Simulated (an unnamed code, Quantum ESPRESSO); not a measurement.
# Mode couplings of HfMo in the B2 ordering in a second program, part 2 of 7

Each step names its level of theory.

So far. Step 2 (Relaxing cell and atoms): The largest force is now zero by symmetry and the largest stress component 0.0077 GPa. Step 3 (Second program, ground state): With these potentials, mesh and smearing the cell is at -0.16 GPa. The relaxed cell has a = 3.324 Å (conventional setting).

The structure was built from a prototype and need not be the compound's stable phase.

## Step 4: Second program, linear response: Fermi–Dirac smearing of 0.1 eV

Level of this step: DFT PBE, scalar-relativistic, plane waves, GBRV ultrasoft pseudopotentials (Quantum ESPRESSO).

ph.x gives each mode's frequency and linewidth; λ of a mode follows from Gaussian double-delta sums over the k mesh, here at four widths.

The input, ph.in:

```
phonons and couplings
&inputph
   prefix = 'x'
   outdir = './tmp'
   tr2_ph = 1.0d-15
   fildyn = 'x.dyn'
   fildvscf = 'dvscf'
   ldisp = .true.
   nq1 = 2
   nq2 = 2
   nq3 = 2
   electron_phonon = 'simple'
   el_ph_ngauss = 0
   el_ph_sigma = 0.00734986
   el_ph_nsigma = 4
   alpha_mix(1) = 0.5
   amass(1) = 178.49
   amass(2) = 95.95
/
```

Run with:

```sh
OMP_NUM_THREADS=1 mpirun -n 4 ph.x -nk 4 -in ph.in > ph.x.log
```

Log:

```text
[banner, memory and clock lines left out]
Program PHONON v.7.5

     ./tmp/x.save/

     IMPORTANT: XC functional enforced from input :
     Exchange-correlation= PBE
                           (   1   4   3   4   0   0   0)
     Any further DFT definition will be discarded
     Please, verify this is what you really want

     G-vector sticks info

     Check: negative core charge=   -0.000002

     negative rho (up, down):  1.144E-01 0.000E+00
     Reading collected, re-writing distributed wavefunctions in ./tmp/

     Dynamical matrices for ( 2, 2, 2)  uniform grid of q-points
     (   4 q-points):
       N         xq(1)         xq(2)         xq(3)
       1   0.000000000   0.000000000   0.000000000
       2   0.000000000   0.000000000  -0.500000000
       3   0.000000000  -0.500000000  -0.500000000
       4  -0.500000000  -0.500000000  -0.500000000

     Number and degeneracy of irreps per q-point
       N         xq(1)         xq(2)         xq(3)   N irreps
       1   0.000000000   0.000000000   0.000000000       2
        3   3
       2   0.000000000   0.000000000  -0.500000000       4
        1   2   1   2
       3   0.000000000  -0.500000000  -0.500000000       4
        1   1   2   2
       4  -0.500000000  -0.500000000  -0.500000000       2
        3   3

     Saving dvscf to file. Distribute only q points, not irreducible representations.

     Calculation of q =    0.0000000   0.0000000   0.0000000

     phonons and couplings

     bravais-lattice index     =            1
     lattice parameter (alat)  =       6.2814  a.u.
     unit-cell volume          =     247.8419 (a.u.)^3
     number of atoms/cell      =            2
     number of atomic types    =            2
     kinetic-energy cut-off    =      45.0000  Ry
     charge density cut-off    =     360.0000  Ry
     convergence threshold     =      1.0E-15
     beta                      =       0.5000
     number of iterations used =            4
     Exchange-correlation= PBE
                           (   1   4   3   4   0   0   0)

     celldm(1)=    6.28143  celldm(2)=    0.00000  celldm(3)=    0.00000
     celldm(4)=    0.00000  celldm(5)=    0.00000  celldm(6)=    0.00000

     crystal axes: (cart. coord. in units of alat)
               a(1) = (  1.0000  0.0000  0.0000 )
               a(2) = (  0.0000  1.0000  0.0000 )
               a(3) = (  0.0000  0.0000  1.0000 )

     reciprocal axes: (cart. coord. in units 2 pi/alat)
               b(1) = (  1.0000  0.0000  0.0000 )
               b(2) = (  0.0000  1.0000  0.0000 )
               b(3) = (  0.0000  0.0000  1.0000 )

     Atoms inside the unit cell:

     Cartesian axes

     site n.  atom      mass           positions (alat units)
        1  Hf    178.4900   tau(    1) = (    0.00000    0.00000    0.00000  )
        2  Mo     95.9500   tau(    2) = (    0.50000    0.50000    0.50000  )

     Computing dynamical matrix for
                    q = (   0.0000000   0.0000000   0.0000000 )

     49 Sym.Ops. (with q -> -q+G )

     G cutoff =  359.7984  (  28425 G-vectors)     FFT grid: ( 40, 40, 40)
     G cutoff =  179.8992  (  10059 G-vectors)  smooth grid: ( 27, 27, 27)

     number of k points=    20  Fermi-Dirac smearing, width (Ry)=  0.0073

     PseudoPot. # 1 for Hf read from file:
     ./pseudo/Hf.upf
     Pseudo is Ultrasoft + core correction, Zval = 12.0
     Using radial grid of  921 points,  8 beta functions with:
                l(1) =   0
                l(2) =   0
                l(3) =   0
                l(4) =   1
                l(5) =   1
                l(6) =   2
                l(7) =   2
                l(8) =   3
     Q(r) pseudized with  6 coefficients,  rinner =    1.200   1.200   1.200
                                                       1.200   1.200   1.200
                                                       1.200

     PseudoPot. # 2 for Mo read from file:
     ./pseudo/Mo.upf
     Pseudo is Ultrasoft + core correction, Zval = 14.0
     Using radial grid of  889 points,  6 beta functions with:
                l(1) =   0
                l(2) =   0
                l(3) =   1
                l(4) =   1
                l(5) =   2
                l(6) =   2
     Q(r) pseudized with  6 coefficients,  rinner =    1.000   1.000   1.000
                                                       1.000   1.000

     Mode symmetry, O_h (m-3m)  point group:

     Atomic displacements:
     There are    2 irreducible representations

     Representation     1      3 modes -  To be done

     Representation     2      3 modes -  To be done

     Alpha used in Ewald sum =   2.8000

     negative rho (up, down):  1.144E-01 0.000E+00

     Representation #   1 modes #   1   2   3

     Self-consistent Calculation

     Pert. #  1: Fermi energy shift (Ry) =     0.0000E+00     0.0000E+00
     Pert. #  2: Fermi energy shift (Ry) =     0.0000E+00     0.0000E+00
     Pert. #  3: Fermi energy shift (Ry) =     0.0000E+00     0.0000E+00

      thresh= 1.000E-02 alpha_mix =  0.500 |ddv_scf|^2 =  3.446E-06

     Pert. #  1: Fermi energy shift (Ry) =     0.0000E+00     0.0000E+00
     Pert. #  2: Fermi energy shift (Ry) =     0.0000E+00     0.0000E+00
     Pert. #  3: Fermi energy shift (Ry) =     0.0000E+00     0.0000E+00

      thresh= 1.856E-04 alpha_mix =  0.500 |ddv_scf|^2 =  7.296E-08

     Pert. #  1: Fermi energy shift (Ry) =     0.0000E+00     0.0000E+00
     Pert. #  2: Fermi energy shift (Ry) =     0.0000E+00     0.0000E+00
     Pert. #  3: Fermi energy shift (Ry) =     0.0000E+00     0.0000E+00

      thresh= 2.701E-05 alpha_mix =  0.500 |ddv_scf|^2 =  2.246E-09

     Pert. #  1: Fermi energy shift (Ry) =     0.0000E+00     0.0000E+00
     Pert. #  2: Fermi energy shift (Ry) =     0.0000E+00     0.0000E+00
     Pert. #  3: Fermi energy shift (Ry) =     0.0000E+00     0.0000E+00

      thresh= 4.739E-06 alpha_mix =  0.500 |ddv_scf|^2 =  1.034E-10

     Pert. #  1: Fermi energy shift (Ry) =     0.0000E+00     0.0000E+00
     Pert. #  2: Fermi energy shift (Ry) =     0.0000E+00     0.0000E+00
     Pert. #  3: Fermi energy shift (Ry) =     0.0000E+00     0.0000E+00

      thresh= 1.017E-06 alpha_mix =  0.500 |ddv_scf|^2 =  5.634E-13

     Pert. #  1: Fermi energy shift (Ry) =     0.0000E+00     0.0000E+00
[...]
thresh= 7.506E-08 alpha_mix =  0.500 |ddv_scf|^2 =  2.384E-14

[...]
thresh= 1.544E-08 alpha_mix =  0.500 |ddv_scf|^2 =  1.349E-15

[...]
thresh= 3.673E-09 alpha_mix =  0.500 |ddv_scf|^2 =  2.064E-17

     End of self-consistent calculation

     Convergence has been achieved

     Representation #   2 modes #   4   5   6

     Self-consistent Calculation

[...]
k =-0.3333-0.1667-1.0000 (  1263 PWs)   bands (ev):

[...]
k = 0.1667-0.5000-0.5000 (  1256 PWs)   bands (ev):

[...]
k =-0.3333-1.0000-1.0000 (  1246 PWs)   bands (ev):

[...]
k = 0.3333 0.3333 0.3333 (  1253 PWs)   bands (ev):

[...]
22.5482  22.5482  24.6942  27.4168  29.0827  29.0827  29.7985

          k =-0.1667-0.1667-0.1667 (  1274 PWs)   bands (ev):

[...]
20.9002  22.4098  22.4098  27.8715  28.3846  28.3846  33.7093

          k = 0.3333 0.3333-0.5000 (  1266 PWs)   bands (ev):

[...]
22.4957  23.6387  26.3027  26.3773  27.9843  28.0560  30.4699

          k =-0.1667-0.1667-1.0000 (  1269 PWs)   bands (ev):

[...]
21.1477  21.2350  24.1885  26.0474  27.8939  29.5888  32.6227

          k = 0.3333-0.5000-0.5000 (  1280 PWs)   bands (ev):

   -43.4264 -42.6107 -16.8273 -16.8273 -16.7720 -12.2872 -12.2872 -12.2337
    15.2882  15.8014  15.8739  15.8739  17.4691  17.4691  20.1525  20.3902
    23.1682  24.1185  26.2204  26.8587  27.3157  27.3157  30.5380

          k =-0.1667-1.0000-1.0000 (  1273 PWs)   bands (ev):

   -43.4690 -42.6208 -16.7419 -16.7002 -16.7002 -12.1113 -12.0312 -12.0312
    11.2736  14.2190  14.3396  17.7135  17.7135  18.0000  20.3380  21.3805
    22.2912  22.2912  23.6727  24.8983  28.7116  28.7116  32.7453

          k =-0.5000-0.5000-0.5000 (  1328 PWs)   bands (ev):

   -43.4236 -42.6082 -16.8106 -16.8106 -16.8106 -12.3044 -12.3044 -12.3044
    16.0159  16.0159  16.0159  16.8235  16.8235  16.8235  20.1781  20.1781
    24.1704  24.1704  25.6775  25.7358  28.4427  28.4427  28.4427

          k =-1.0000-1.0000-1.0000 (  1237 PWs)   bands (ev):

   -43.4764 -42.6182 -16.7094 -16.7094 -16.7094 -12.0258 -12.0258 -12.0258
    10.7031  13.9211  13.9211  17.7932  17.7932  17.7932  21.1424  21.1424
    24.1459  24.1459  24.1459  26.2517  26.2517  26.2517  34.3456

     the Fermi energy is    17.3974 ev

     Writing config to output data dir ./tmp/_ph0/x.q_4/x.save/ :
     XML data file

     phonons and couplings

     bravais-lattice index     =            1
     lattice parameter (alat)  =       6.2814  a.u.
     unit-cell volume          =     247.8419 (a.u.)^3
     number of atoms/cell      =            2
     number of atomic types    =            2
     kinetic-energy cut-off    =      45.0000  Ry
     charge density cut-off    =     360.0000  Ry
     convergence threshold     =      1.0E-15
     beta                      =       0.5000
     number of iterations used =            4
     Exchange-correlation= PBE
                           (   1   4   3   4   0   0   0)

     celldm(1)=    6.28143  celldm(2)=    0.00000  celldm(3)=    0.00000
     celldm(4)=    0.00000  celldm(5)=    0.00000  celldm(6)=    0.00000

     crystal axes: (cart. coord. in units of alat)
               a(1) = (  1.0000  0.0000  0.0000 )
               a(2) = (  0.0000  1.0000  0.0000 )
               a(3) = (  0.0000  0.0000  1.0000 )

     reciprocal axes: (cart. coord. in units 2 pi/alat)
               b(1) = (  1.0000  0.0000  0.0000 )
               b(2) = (  0.0000  1.0000  0.0000 )
               b(3) = (  0.0000  0.0000  1.0000 )

     Atoms inside the unit cell:

     Cartesian axes

     site n.  atom      mass           positions (alat units)
        1  Hf    178.4900   tau(    1) = (    0.00000    0.00000    0.00000  )
        2  Mo     95.9500   tau(    2) = (    0.50000    0.50000    0.50000  )

     Computing dynamical matrix for
                    q = (  -0.5000000  -0.5000000  -0.5000000 )

     49 Sym.Ops. (with q -> -q+G )

     G cutoff =  359.7984  (  28425 G-vectors)     FFT grid: ( 40, 40, 40)
     G cutoff =  179.8992  (  10059 G-vectors)  smooth grid: ( 27, 27, 27)

     number of k points=    40  Fermi-Dirac smearing, width (Ry)=  0.0073

     PseudoPot. # 1 for Hf read from file:
     ./pseudo/Hf.upf
     Pseudo is Ultrasoft + core correction, Zval = 12.0
     Using radial grid of  921 points,  8 beta functions with:
[...]
l(7) =   2
                l(8) =   3
     Q(r) pseudized with  6 coefficients,  rinner =    1.200   1.200   1.200
                                                       1.200   1.200   1.200
                                                       1.200

     PseudoPot. # 2 for Mo read from file:
     ./pseudo/Mo.upf
     Pseudo is Ultrasoft + core correction, Zval = 14.0
     Using radial grid of  889 points,  6 beta functions with:
                l(1) =   0
                l(2) =   0
                l(3) =   1
                l(4) =   1
                l(5) =   2
                l(6) =   2
     Q(r) pseudized with  6 coefficients,  rinner =    1.000   1.000   1.000
                                                       1.000   1.000

     Mode symmetry, O_h (m-3m)  point group:

     Atomic displacements:
     There are    2 irreducible representations

     Representation     1      3 modes -  To be done

     Representation     2      3 modes -  To be done

     Alpha used in Ewald sum =   2.8000

     negative rho (up, down):  1.144E-01 0.000E+00

     Representation #   1 modes #   1   2   3

     Self-consistent Calculation

[...]
End of self-consistent calculation

     Convergence has been achieved

     Representation #   2 modes #   4   5   6

     Self-consistent Calculation

      thresh= 1.000E-02 alpha_mix =  0.500 |ddv_scf|^2 =  4.927E-06

      thresh= 2.220E-04 alpha_mix =  0.500 |ddv_scf|^2 =  4.756E-07

      thresh= 6.896E-05 alpha_mix =  0.500 |ddv_scf|^2 =  7.276E-09

      thresh= 8.530E-06 alpha_mix =  0.500 |ddv_scf|^2 =  7.361E-11

      thresh= 8.579E-07 alpha_mix =  0.500 |ddv_scf|^2 =  1.115E-12

      thresh= 1.056E-07 alpha_mix =  0.500 |ddv_scf|^2 =  9.995E-14

      thresh= 3.161E-08 alpha_mix =  0.500 |ddv_scf|^2 =  3.066E-15

      thresh= 5.537E-09 alpha_mix =  0.500 |ddv_scf|^2 =  3.666E-17

     End of self-consistent calculation

     Convergence has been achieved

     Number of q in the star =    1
     List of q in the star:
          1  -0.500000000  -0.500000000  -0.500000000

     Diagonalizing the dynamical matrix

     q = (   -0.500000000  -0.500000000  -0.500000000 )

 **************************************************************************
     freq (    1) =       4.064266 [THz] =     135.569310 [cm-1]
     freq (    2) =       4.064266 [THz] =     135.569310 [cm-1]
     freq (    3) =       4.064266 [THz] =     135.569310 [cm-1]
     freq (    4) =       4.146539 [THz] =     138.313668 [cm-1]
     freq (    5) =       4.146539 [THz] =     138.313668 [cm-1]
     freq (    6) =       4.146539 [THz] =     138.313668 [cm-1]
 **************************************************************************

     Mode symmetry, O_h (m-3m)  point group:

     freq (   1-   3) =        135.6  [cm-1]   --> T_1u G_15  G_4-
     freq (   4-   6) =        138.3  [cm-1]   --> T_2g G_25' G_5+

     Gaussian Broadening:   0.007 Ry, ngauss=   0
     DOS = 21.293182 states/spin/Ry/Unit Cell at Ef= 17.383254 eV
     double delta at Ef =678.272404
[...]
Gaussian Broadening:   0.015 Ry, ngauss=   0
     DOS = 21.960243 states/spin/Ry/Unit Cell at Ef= 17.390280 eV
     double delta at Ef =**********
[...]
Gaussian Broadening:   0.022 Ry, ngauss=   0
     DOS = 21.345529 states/spin/Ry/Unit Cell at Ef= 17.404688 eV
     double delta at Ef =920.796279
[...]
lambda(    5)=  0.2661   gamma=   93.25 GHz
     lambda(    6)=  0.2661   gamma=   93.25 GHz

     Gaussian Broadening:   0.029 Ry, ngauss=   0
     DOS = 20.649340 states/spin/Ry/Unit Cell at Ef= 17.423235 eV
     double delta at Ef =827.383864
     lambda(    1)=  0.0598   gamma=   19.49 GHz
     lambda(    2)=  0.0598   gamma=   19.49 GHz
     lambda(    3)=  0.0598   gamma=   19.49 GHz
     lambda(    4)=  0.2834   gamma=   96.07 GHz
     lambda(    5)=  0.2834   gamma=   96.07 GHz
     lambda(    6)=  0.2834   gamma=   96.07 GHz
```

This step gave:

```yaml
highest_frequency_solved_or_plainly_interpolated: 175.4 cm⁻¹
omega_log_against_width: 12.7, 13.23, 13.48, 13.61 meV, at widths 0.1 to 0.4 eV
```

As ph.x prints them, no sum rule imposed; at the zone centre the sum is no linewidth. Double-delta sums:

| q1 | q2 | q3 | star | mode | omega (meV) | lambda_q, sigma 0.1 eV | lambda_q, sigma 0.2 eV | lambda_q, sigma 0.3 eV | lambda_q, sigma 0.4 eV | half width at sigma 0.2 (meV) |
| --- | --- | --- | --- | --- | --- | --- | --- | --- | --- | --- |
| 0 | 0 | 0 | 1 | 1 | 1.001 | 0 | 0 | 0 | 0 | 4.14e-5 |
| 0 | 0 | 0 | 1 | 2 | 1.001 | 0 | 0 | 0 | 0 | 4.14e-5 |
| 0 | 0 | 0 | 1 | 3 | 1.001 | 0 | 0 | 0 | 0 | 4.14e-5 |
| 0 | 0 | 0 | 1 | 4 | 21.74 | 5.00e-4 | 0.057 | 0.0923 | 0.0948 | 0.1366 |
| 0 | 0 | 0 | 1 | 5 | 21.74 | 5.00e-4 | 0.057 | 0.0923 | 0.0948 | 0.1366 |
| 0 | 0 | 0 | 1 | 6 | 21.74 | 5.00e-4 | 0.057 | 0.0923 | 0.0948 | 0.1366 |
| 0 | 0 | 0.5 | 3 | 1 | 10.88 | 0.0875 | 0.1133 | 0.1295 | 0.1325 | 0.06799 |
| 0 | 0 | 0.5 | 3 | 2 | 10.88 | 0.0875 | 0.1133 | 0.1295 | 0.1325 | 0.06799 |
| 0 | 0 | 0.5 | 3 | 3 | 15.6 | 0.3149 | 0.2023 | 0.2049 | 0.2043 | 0.2496 |
| 0 | 0 | 0.5 | 3 | 4 | 15.6 | 0.3149 | 0.2023 | 0.2049 | 0.2043 | 0.2496 |
| 0 | 0 | 0.5 | 3 | 5 | 18.65 | 0.1531 | 0.191 | 0.1881 | 0.1791 | 0.3369 |
| 0 | 0 | 0.5 | 3 | 6 | 18.87 | 0.0011 | 0.0198 | 0.04 | 0.0485 | 0.03581 |
| 0 | 0.5 | 0.5 | 3 | 1 | 10.19 | 0.8254 | 0.7753 | 0.654 | 0.5644 | 0.4083 |
| 0 | 0.5 | 0.5 | 3 | 2 | 10.19 | 0.8254 | 0.7753 | 0.654 | 0.5644 | 0.4083 |
| 0 | 0.5 | 0.5 | 3 | 3 | 13.51 | 0.027 | 0.0886 | 0.0977 | 0.0979 | 0.08201 |
| 0 | 0.5 | 0.5 | 3 | 4 | 18.68 | 0.1461 | 0.2723 | 0.2506 | 0.2178 | 0.4821 |
| 0 | 0.5 | 0.5 | 3 | 5 | 18.68 | 0.1461 | 0.2723 | 0.2506 | 0.2178 | 0.4821 |
| 0 | 0.5 | 0.5 | 3 | 6 | 21.72 | 0.1155 | 0.1123 | 0.1018 | 0.0917 | 0.2687 |
| 0.5 | 0.5 | 0.5 | 1 | 1 | 16.81 | 0.0349 | 0.0458 | 0.0525 | 0.0598 | 0.06567 |
| 0.5 | 0.5 | 0.5 | 1 | 2 | 16.81 | 0.0349 | 0.0458 | 0.0525 | 0.0598 | 0.06567 |
| 0.5 | 0.5 | 0.5 | 1 | 3 | 16.81 | 0.0349 | 0.0458 | 0.0525 | 0.0598 | 0.06567 |
| 0.5 | 0.5 | 0.5 | 1 | 4 | 17.15 | 0.051 | 0.2049 | 0.2661 | 0.2834 | 0.3056 |
| 0.5 | 0.5 | 0.5 | 1 | 5 | 17.15 | 0.051 | 0.2049 | 0.2661 | 0.2834 | 0.3056 |
| 0.5 | 0.5 | 0.5 | 1 | 6 | 17.15 | 0.051 | 0.2049 | 0.2661 | 0.2834 | 0.3056 |

Mean over the q mesh without its centre; few wavevectors enter, so none of the widths can be taken as converged. Coupling constant λ, lambda against Gaussian width:

| Gaussian width (eV) | coupling constant λ, lambda |
| --- | --- |
| 0.100 | 1.34 |
| 0.200 | 1.45 |
| 0.300 | 1.38 |
| 0.400 | 1.28 |

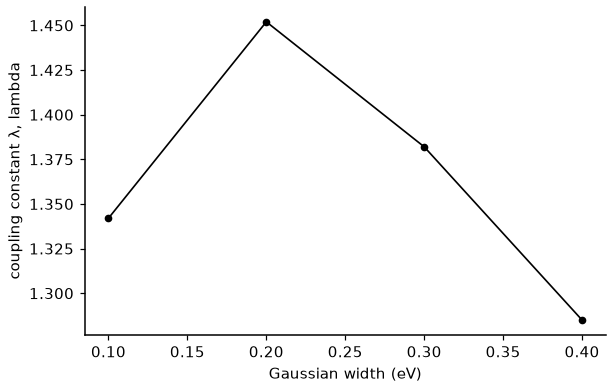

Coupling constant λ, lambda, plotted against Gaussian width.

λ runs from 1.34 at 0.1 eV to 1.28 at 0.4 eV.

[end of part 2 of 7]

[Logs are printed without paths, hosts, clocks, repeated set-up lines and the standing remarks that a program may print on its own settings, such as how far it seeks lower states.]

[Hosts, paths, dates, database ids (printed as entryN), source tags and the programs' standing remarks are cut or masked in the printed files.]
